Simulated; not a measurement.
# Band structure of PdS₂

A single layer of PdS₂ with a hexagonal cell, 2.5 Å from its lowest to its highest nuclei; a = 3.554 Å in the plane. The plot shows bands taken from an HSE06 calculation by the program (a plane-wave cutoff of 420 eV and 6 × 6 × 1 k-points). Dots are the computed points. Zero is the top of the valence band.

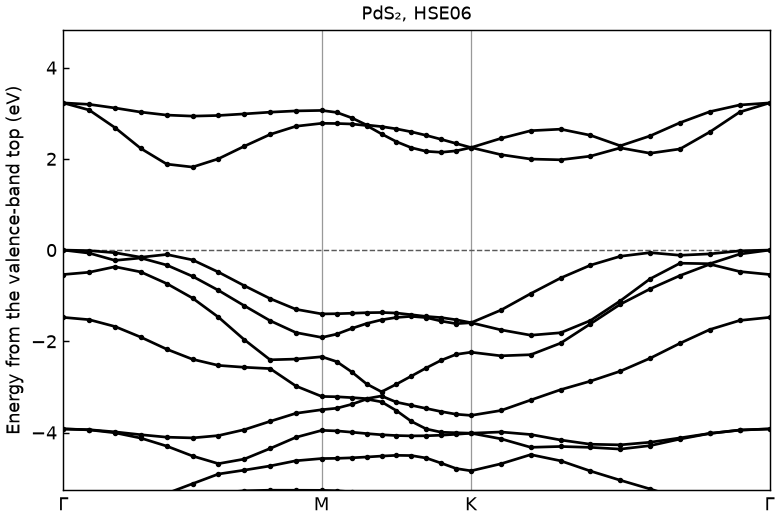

Along this path the valence-band top lies at Γ and the conduction-band bottom between Γ and M (about 50 % of the way from Γ). That makes an indirect gap of 1.82 eV. Vertical transitions start at 1.98 eV, between Γ and M (about 40 % of the way from Γ). Spin–orbit coupling isn't included.

```
point  highest filled (eV)  lowest empty (eV)  difference (eV)
    Γ                 0.00               3.23             3.23
    M                −1.40               2.78             4.18
    K                −1.59               2.25             3.84
```

The run (SCF and bands, HSE06, PdS2, 3 atoms, k-mesh 6×6×1, cutoff 420 eV) took 2.5 min on 8 threads of Intel Xeon at 2.70GHz, shared host.
